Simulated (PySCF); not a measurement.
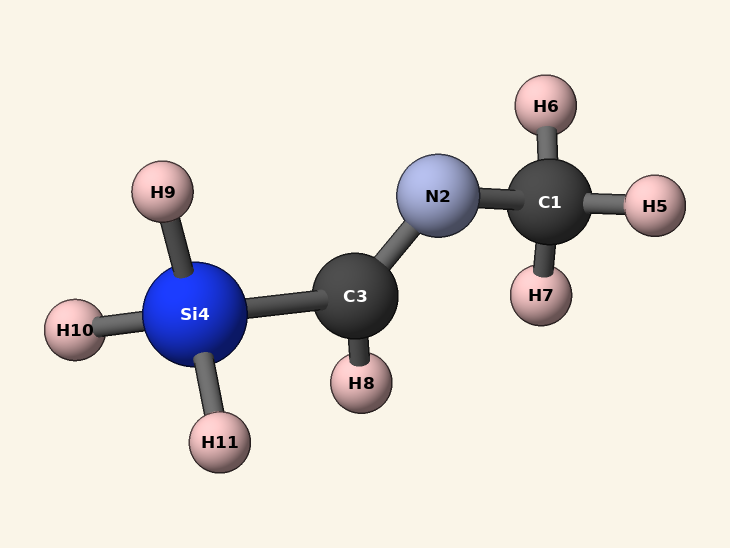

Geometry: a frame of a GFN2-xTB molecular-dynamics simulation, not a minimum. Method: GIAO PBE0/pcSseg-1 NMR shielding, non-relativistic, gas phase (PySCF 2.14.0). Principal shieldings σ11 ≤ σ22 ≤ σ33, span Ω = σ33 − σ11, skew κ = 3(σiso − σ22)/Ω.

Give the shielding tensors of the N atoms.

```json
{"atom": "N2", "σ11": "−579.8", "σ22": "−184.7", "σ33": "272.6", "σiso": "−164.0", "Ω": "852.3", "κ": "0.07"}
```

Shieldings and span in ppm.

Time and hardware: the PBE0/pcSseg-1 NMR shielding run behind this (11 atoms in its input) needed 5 s on one thread of Arm Neoverse V1, with a peak memory of 0.5 GiB. The host was shared, so the time is rough.
